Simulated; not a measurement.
## Single-point calculation, with input and output: PaIr3 (part 1 of 2)

System: PaIr3 (4 atoms in the cell).
Method: DFT, PBEsol, plane waves, PAW, spin-orbit coupling.

The structure was built on a prototype by a generator; it need not be a known phase. Figures and captions count atoms from 1; the log counts them from 0 in places.

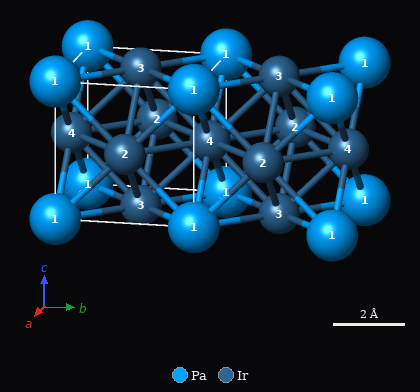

*The structure (ball-and-stick view of the cell of the calculation, repeated 1 × 2 × 1, seen slightly off an axis; atoms are numbered from 1 in the order of the input).*

Near neighbours in the crystal (not all of them lie inside the picture): Pa has 12 Ir at 2.86 Å; Ir has 8 Ir at 2.86 Å and 4 Pa at 2.86 Å.

## Input file
```yaml
crystal:
  lattice:
    - [4.0470038298, 0.0, 0.0]
    - [0.0, 4.0470038298, 0.0]
    - [0.0, 0.0, 4.0470038298]
  atoms:
    - { symbol: Pa, position: [0.0, 0.0, 0.0] }
    - { symbol: Ir, position: [0.0, 0.5, 0.5] }
    - { symbol: Ir, position: [0.5, 0.5, 0.0] }
    - { symbol: Ir, position: [0.5, 0.0, 0.5] }
basis:
  ecutwfc: "800 eV"
  ecutrho_ratio: 6
kpoints:
  mp_grid: { grid: [6, 6, 6] }
hamiltonian:
  xc: pbesol
scf:
  occupations: { method: gaussian, width: 0.05 }
output:
  forces: true
  stress: true
  write_density: true
  write_potential: true
  elf: true
  volumetric_format: npy
magnetization:
  noncollinear: true
  spin_orbit: true
```

Run on 4 threads of Arm Neoverse V1, 24 GiB of memory available, shared host.

Launched with:
```bash
dft run input.yaml --threads 4 --pin off --max-ram 9216MiB --backend cpu --events-out ev --progress --plain --runs-dir out
```

## What the program printed
```
band count auto-derived: 84 (N_el = 64.0; filled up to band 64; 78 by the electrons, moments and atoms)
Engine: dft, aarch64-unknown-linux-gnu
Pseudopotentials: kind: paw_fr
Pseudopotential: Pa, paw_fr, valence charge 13, recommended cutoff 420 eV (normal), Pa.paw#standard-fr
Pseudopotential: Ir, paw_fr, valence charge 17, recommended cutoff 420 eV (normal), Ir.paw#standard-fr
Functional definition: PBEsol
  exchange = pbesol_x
  correlation = pbesol_c
non-collinear run that drives no moment, with spin-orbit: no starting moment large enough to seed its density (crystal.atoms[].spin), no starting occupations that ask for one, no magnetisation constraint and no magnetic field, so the semilocal B_xc is pinned to zero
Crystal: 4 atoms, lattice volume = 66.283 Å³
Basis set: ecut = 800 eV, 3407 PW (Γ), exchange–correlation on 96×96×96 points (8 copies of the dense FFT grid, shifted against one another)
Bands: 84, of which v1, the nominal top of the filled ones, is band 64 counted from 1 (63 counted from 0)
Symmetry: 48 space group operations + 48 with time reversal
Magnetic group: BNS 221.93 (UNI 1595), of the structure as read, at distance tolerance 4.0e-5 Å
k-points: 20 of 216
Projection manifold: j_resolved (fully-relativistic pseudo-atomic orbitals)
Non-local potential: Pa, projectors of the file, l = 0: 3, l = 1: 4, l = 2: 4, l = 3: 6
Non-local potential: Ir, projectors of the file, l = 0: 3, l = 1: 4, l = 2: 4, l = 3: 2
PAW form: soft (Blöchl's): semilocal exchange-correlation on the pseudo side does not see the compensation charge
PAW frozen core: Pa, regenerated for the run's functional, and the local potential with it (the file was generated under x = pbe(κ = 0.804, μ = 0.2195149727645171), c = pbe(β = 0.06672455060314922))
PAW frozen core: Ir, regenerated for the run's functional, and the local potential with it (the file was generated under x = pbe(κ = 0.804, μ = 0.2195149727645171), c = pbe(β = 0.06672455060314922))
PAW one-centre angular grid: Pa, 590 points (default); XC on 64 Gauss nodes
PAW one-centre angular grid: Ir, 590 points (default); XC on 64 Gauss nodes
Initial density: superposition of atomic densities (chi_scale 0.1, normalization cell, long waves kept (reshape's long-wave potential 0.00 eV rms))
Initial wavefunctions: pseudopotential atomic-orbital guess
Functional: x = pbesol(κ = 0.804, μ = 0.12345679012345678), c = pbesol(β = 0.046)
SCF iter   1: F=—  HF=-49040.890213 eV  |F-HF|=—  |Δ(HF+E_count)|=         —  Δρ=1.30e-1  dr2=2.41e1  dr2_m=0.00e0 (ungated)  ethr=3.10e-3  |M|=0.00e0 ∫|m|=0.00e0 μB  |m|>n=0.0e0 m-floor=0.0e0 τ_xc=0.0e0  β_m=0.30  ⟨swp⟩=5.3  Hψ=3554  notcnv=0  defer=6
preconditioner: auto → Kerker (q_TF=auto, 2.712 Å⁻¹)  [metal: Δε(μ)=0.024 eV  Ē_g=7.629 eV  σ=0.050 eV  W_gap=0.27  n_scr=26 (ndim 8)  ℏωp=28.1 eV  f_vac=0.000  D(μ)=2.69/eV (n_scr^D=26)]
spin=Noncollinear: Kerker preconditioning applied to the charge; magnetization (m_x, m_y, m_z) channels mix plain (no charge-response kernel on spin).
SCF iter   2: F=—  HF=-49038.706815 eV  |F-HF|=—  |Δ(HF+E_count)|=    2.18e0  Δρ=4.99e-2  dr2=1.63e0  dr2_m=0.00e0 (ungated)  ethr=3.10e-3  |M|=0.00e0 ∫|m|=0.00e0 μB  |m|>n=0.0e0 m-floor=0.0e0 τ_xc=0.0e0  β_m=0.32  ⟨swp⟩=2.1  Hψ=1360  notcnv=0  defer=256
preconditioner: auto → Resta (q_TF=auto, 2.712 Å⁻¹)  ε∞=12.9  [insulator: Δε(μ)=0.109 eV  Ē_g=8.148 eV  σ=0.050 eV  W_gap=0.81  n_scr=26 (ndim 8)  ℏωp=28.1 eV  f_vac=0.000  D(μ)=1.31/eV (n_scr^D=6)  ε∞_Penn≈12.9]
spin=Noncollinear: Resta preconditioning applied to the charge; magnetization (m_x, m_y, m_z) channels mix plain (no charge-response kernel on spin).
SCF iter   3: F=—  HF=-49038.446630 eV  |F-HF|=—  |Δ(HF+E_count)|=   2.60e-1  Δρ=3.30e-2  dr2=6.80e-1  dr2_m=0.00e0 (ungated)  ethr=2.54e-3  |M|=0.00e0 ∫|m|=0.00e0 μB  |m|>n=0.0e0 m-floor=0.0e0 τ_xc=0.0e0  β_m=0.59  ⟨swp⟩=2.0  Hψ=815  notcnv=0  defer=274
SCF iter   4: F=—  HF=-49038.239846 eV  |F-HF|=—  |Δ(HF+E_count)|=   2.07e-1  Δρ=6.04e-3  dr2=3.21e-2  dr2_m=0.00e0 (ungated)  ethr=1.06e-3  |M|=0.00e0 ∫|m|=0.00e0 μB  |m|>n=0.0e0 m-floor=0.0e0 τ_xc=0.0e0  β_m=0.78  ⟨swp⟩=3.0  Hψ=1260  notcnv=0  defer=272
SCF iter   5: F=—  HF=-49038.230240 eV  |F-HF|=—  |Δ(HF+E_count)|=   9.61e-3  Δρ=3.84e-3  dr2=2.06e-2  dr2_m=0.00e0 (ungated)  ethr=5.02e-5  |M|=0.00e0 ∫|m|=0.00e0 μB  |m|>n=0.0e0 m-floor=0.0e0 τ_xc=0.0e0  β_m=0.89  ⟨swp⟩=2.2  Hψ=1398  notcnv=0  defer=268
SCF iter   6: F=—  HF=-49038.228264 eV  |F-HF|=—  |Δ(HF+E_count)|=   1.98e-3  Δρ=5.38e-4  dr2=1.70e-4  dr2_m=0.00e0 (ungated)  ethr=3.22e-5  |M|=0.00e0 ∫|m|=0.00e0 μB  |m|>n=0.0e0 m-floor=0.0e0 τ_xc=0.0e0  β_m=0.95  ⟨swp⟩=2.0  Hψ=914  notcnv=0  defer=268
SCF iter   7: F=—  HF=-49038.228222 eV  |F-HF|=—  |Δ(HF+E_count)|=   4.18e-5  Δρ=2.82e-4  dr2=6.13e-5  dr2_m=0.00e0 (ungated)  ethr=2.66e-7  |M|=0.00e0 ∫|m|=0.00e0 μB  |m|>n=0.0e0 m-floor=0.0e0 τ_xc=0.0e0  β_m=0.96  ⟨swp⟩=2.0  Hψ=1099  notcnv=0  defer=268
SCF iter   8: F=—  HF=-49038.228148 eV  |F-HF|=—  |Δ(HF+E_count)|=   7.44e-5  Δρ=5.95e-5  dr2=3.62e-6  dr2_m=0.00e0 (ungated)  ethr=9.58e-8  |M|=0.00e0 ∫|m|=0.00e0 μB  |m|>n=0.0e0 m-floor=0.0e0 τ_xc=0.0e0  β_m=0.98  ⟨swp⟩=2.0  Hψ=1088  notcnv=0  defer=268
SCF iter   9: F=-49038.228147 eV  HF=-49038.228147 eV  |F-HF|=1.39e-8  |Δ(HF+E_count)|=   5.10e-7  Δρ=6.69e-6  dr2=2.36e-8  dr2_m=0.00e0 (ungated)  ethr=1.56e-10  |M|=0.00e0 ∫|m|=0.00e0 μB  |m|>n=0.0e0 m-floor=0.0e0 τ_xc=0.0e0  ⟨swp⟩=12.9  Hψ=6121  notcnv=0
SCF 1 converged in 9 iterations: F = -49038.228147 eV  dr2 = 2.36e-8
  greatest PAW one-centre occupation: 1.000 electrons in one spin orbital (limit 2), on the Ir atom at site 3 (counted from 0), in its partial waves of l = 0
SCF converged after 9 iterations
Magnetization: |M| = 0.0000 μB,  M = (+0.0000, +0.0000, +0.0000) μB
Absolute magnetization: 0.0000 μB (∫|m|)
  site 0: m = (+0.0000, +0.0000, +0.0000) μB, |m| = 0.0000 μB  (R = 1.18 Å)
  site 1: m = (+0.0000, +0.0000, +0.0000) μB, |m| = 0.0000 μB  (R = 1.18 Å)
  site 2: m = (+0.0000, +0.0000, +0.0000) μB, |m| = 0.0000 μB  (R = 1.18 Å)
  site 3: m = (+0.0000, +0.0000, +0.0000) μB, |m| = 0.0000 μB  (R = 1.18 Å)
Free energy (F): -49038.228147 eV
Harris-Foulkes:  -49038.228147 eV  (|F-HF|=1.39e-8)
Internal energy: -49038.223408 eV  (E = F + TS)
E sigma→0 (E₀):  -49038.225778 eV
Entropy (-TS):   -0.004739 eV (-1.185 meV/atom)
Fermi energy:    23.681607 eV
--- Per-component energies (eV) ---
  E_band       = -246.320405
  E_kinetic    = 2122.529501
  E_local      = -3963.809880  (includes V_loc(G=0)·N_el)
  E_nonlocal   = 391.100556
  E_hartree    = 1541.722031
  E_xc         = -1036.301629
  E_vxc        = -1081.603825  (∫ρ·V_xc dr)
  E_paw        = -39693.834553  (= ΣΔE_a)
  E_vpaw       = -797.985153  (= ΣTr[D̂ρ^β])
  E_aug_tail   = 0.000002  (compensation charges beyond the density's cutoff)
  E_ewald      = -8400.596628
  E_core_change = 0.967191  (= ΣΔE_core)
  E_smearing   = -0.004739  (= −TS)
  E_closure    = -0.000000  (closes the sum)
  Σ components = -49038.228147   (vs F -49038.228147, Δ=0.00e0)
--- Forces (eV/Å), atoms counted from 1 ---
  atom   1  Pa    -0.00000000     0.00000000     0.00000000
  atom   2  Ir     0.00000000     0.00000000     0.00000000
  atom   3  Ir     0.00000000     0.00000000     0.00000000
  atom   4  Ir     0.00000000    -0.00000000     0.00000000
  max |Σ_I F_I| component: 2.08e-28 eV/Å
--- Stress (GPa, compression-positive) ---
       -1.719013       0.000000       0.000000
       -0.000000      -1.719013       0.000000
        0.000000       0.000000      -1.719013
  P = ⅓ Tr σ = -1.7190 GPa (-17.190 kbar)
--- Band table (eV; the first three rows and the last of 20) ---
  k-point 0: bands = ["-68.4439", "-68.4439", "-68.4120", "-68.4120", "-68.4120", "-68.4120", "-35.3916", "-35.3916", "-35.3916", "-35.3916", "-35.2903", "-35.2903", "-21.9963", "-21.9963", "-21.8986", "-21.8986", "-21.8986", "-21.8986", "-21.7709", "-21.7709", "-21.6170", "-21.6170", "-21.6170", "-21.6170", "-17.6514", "-17.6514", "-0.6120", "-0.6120", "7.6124", "7.6124", "7.6124", "7.6124", "14.7009", "14.7009", "16.7807", "16.7807", "16.7807", "16.7807", "17.5624", "17.5624", "17.6765", "17.6765", "17.6765", "17.6765", "17.7187", "17.7187", "20.5429", "20.5429", "20.5429", "20.5429", "21.2738", "21.2738", "23.0941", "23.0941", "23.0941", "23.0941", "24.1594", "24.1594", "24.3441", "24.3441", "24.3441", "24.3441", "24.4001", "24.4001", "24.4785", "24.4785", "24.6267", "24.6267", "24.6267", "24.6267", "24.7131", "24.7131", "24.8506", "24.8506", "24.8506", "24.8506", "25.2372", "25.2372", "28.0784", "28.0784", "28.0784", "28.0784", "28.2015", "28.2015"]
```

Timing: the run behind this (4 atoms in its input) needed 22 s of wall time on 4 threads of Arm Neoverse V1. The machine was shared with other jobs. The program was a development build.
